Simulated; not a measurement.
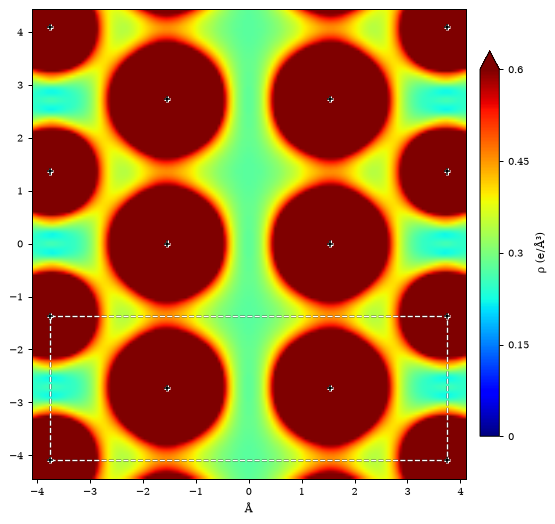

The valence electron density on a plane through atoms (crosses mark nuclei in the plane).

Method: DFT PBE, scalar-relativistic, plane waves, PAW.

Candidates:
A. GaOs4, a = 7.50 Å, b = 8.08 Å, c = 2.73 Å, α = 90.00°, β = 90.00°, γ = 90.00°. Space group Cmmm; a generated structure, not necessarily the stable one; computed without spin polarisation.
B. TaTl3P2, a = 3.55 Å, b = 3.55 Å, c = 40.98 Å, α = 90.00°, β = 90.00°, γ = 120.00°. Space group R-3m; a cell that goes back to a database of computed crystals (as listed there, or changed since), not necessarily the ambient phase; a generated structure, not necessarily the stable one.
C. Ti2WO4, a = 5.27 Å, b = 5.27 Å, c = 2.70 Å, α = 90.00°, β = 90.00°, γ = 90.00°. Space group P4/mmm; a generated structure, not necessarily the stable one; computed without spin polarisation.

### Which system is this?

Candidate A: GaOs4 on the (010) plane of the conventional cell, which holds Ga and Os. Ga–Ga (2.73 Å): ρ at the midpoint is about 0.26 e/Å³, with its minimum of 0.22 e/Å³ about 1.2 Å from Ga. Ga–Os (2.60 Å): the density is about 0.43 e/Å³ at the midpoint.

Wall-clock times: PBE cell relaxation (2 runs, 5 to 7 atoms), 91 s to 3.9 min each on one thread of Intel Xeon at 2.7 GHz; PBE single point (6 atoms), 7.5 min on one thread of Arm Neoverse N1. The times give a sense of scale, and aren't a controlled comparison. The hosts were shared, so the times are rough. The program was a development build.
